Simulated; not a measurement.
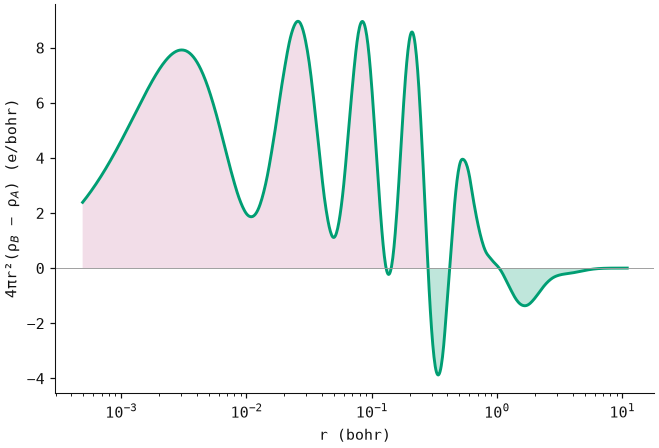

Two nuclei with the same 101 electrons, [Rn] 5f14 7s1 (high spin), were computed: No⁺; Rf³⁺. Method: scalar-relativistic Kohn-Sham, LDA (Slater exchange, VWN5 correlation), spin-polarised, spherical densities, finite nucleus; computed with the in-house radial solver.

The plot shows the radial density of run B less that of run A; on the logarithmic r axis, areas aren't charges.

Q: Assign A and B and describe the change of the density.

Answer: A is No⁺; B is Rf³⁺. B holds 2.3 electrons more than A where the difference is positive (most at r = 0.026 bohr) and 2.3 electrons fewer where it is negative (most at r = 0.34 bohr), with no net change. The larger nuclear charge draws every shell in.

Of two timed runs behind this, the shorter took 8.2 s of wall time and the longer 15 s, on one thread (processor not recorded).
